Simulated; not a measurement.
# Layer-resolved density of states of CO₂ on 2H-MoS₂, top site

The density of states of CO₂ on 2H-MoS₂, top site, projected onto the atoms of each layer (PBE-D4, 6 × 6 k-points in the plane). Symbols along the top name the layers, the dashed line is the valence edge. The brightest or darkest 1 % of values share one colour.

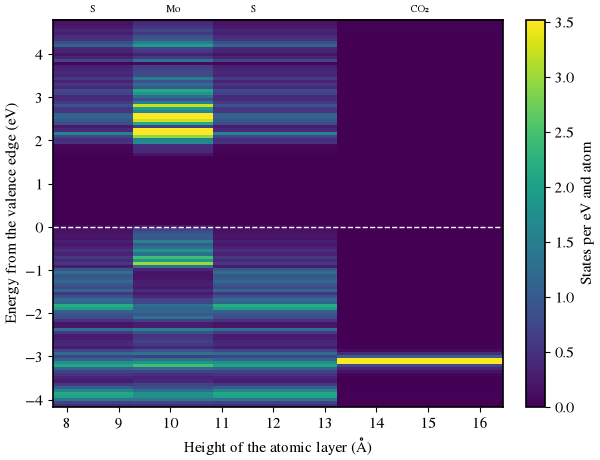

On this mesh of k-points the gap is 1.64 eV, and no layer has states in it. In the top 1 eV of the valence band the Mo layer at 10.1 Å has the most states per atom (1.31 per eV), in the lowest 1 eV of the conduction band the Mo layer at 10.1 Å (2.05).

Unless a measurement is named, the values are calculated.

Run time: 9 min on 4 threads of Arm Neoverse V2, shared host (SCF and DOS, PBE-D4, Mo9CS18O2, 30 atoms, k-mesh 6×6×1, cutoff 420 eV).
